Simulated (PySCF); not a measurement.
## Single-point calculation of AlH5S

The run: single-point calculation of AlH5S (Al(H2S)H3). Method and program: RPA (PBE)/STO-6G, RKS (PySCF 2.14.0).

The geometry comes from this level: GFN2-xTB.

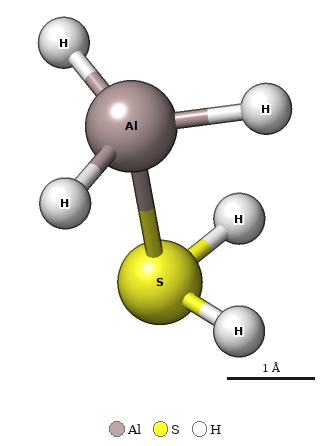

*The input geometry (ball-and-stick view, seen at an oblique angle). Sticks mark near contacts.*

### The input (calc.py)
```python
from pyscf import gto, dft
from pyscf.gw.rpa import RPA

mol = gto.M(
    atom='start.xyz',
    spin=0,
    verbose=3,
    max_memory=1860,
    basis='sto-6g',
)

myscf = dft.RKS(mol)
myscf.xc = 'pbe'
myscf.grids.level = 5
myscf.conv_tol = 1e-10
myscf.kernel()
if not myscf.converged:
    myscf = myscf.newton().run(myscf.mo_coeff, myscf.mo_occ)

rpa = RPA(myscf, frozen=10)
rpa.kernel()
e_exx = myscf.to_hf().energy_tot(myscf.make_rdm1())
e_final = e_exx + rpa.e_corr
print('E(%s) = %.9f' % ('PBE', e_final))
```

### File start.xyz
```
7

Al     0.129800    -0.221970    -1.011590
S      0.151830    -0.251940     1.458910
H      0.512600     1.030130     1.485280
H     -1.145480     0.049310     1.476400
H      1.682150    -0.187190    -1.188640
H     -0.666140     1.139260    -1.046260
H     -0.664760    -1.557600    -1.174090
```

Run as:
```bash
OMP_NUM_THREADS=1 python calc.py
```

### The program's output
```
converged SCF energy = -640.90709271035

WARN: Even tempered Gaussians are generated as DF auxbasis for  H S Al

E(RPA) = -640.182444625372  E_corr = -0.164874407528839  E_hf = -640.017570217844
E(PBE) = -640.182083450
```

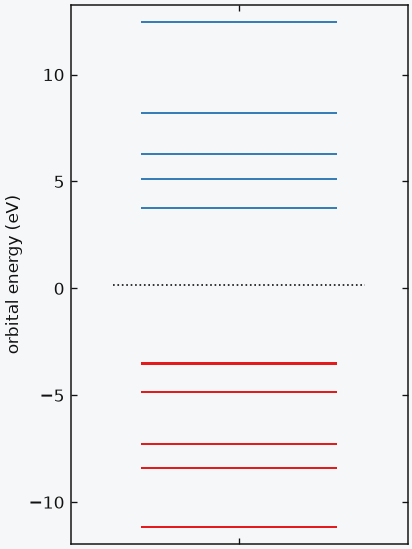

*Orbital energies near the frontier (SCF reference); the dotted line parts filled from empty levels, and levels within 0.02 eV of each other stand side by side.*

Highest filled −3.48 eV, lowest empty 3.77 eV, 7.25 eV apart.

### Summary

```csv
quantity,value
outcome,converged
total energy,−640.182083 hartree
SCF energy,−640.907093 hartree
correlation energy,−0.164874 hartree
basis functions,23
HOMO of the SCF reference,−3.48 eV
LUMO of the SCF reference,3.77 eV
hardware,"1 thread of Arm Neoverse V2, 24 GiB of memory available, shared host"
wall time,4.2 s
peak memory,0.22 GiB
```
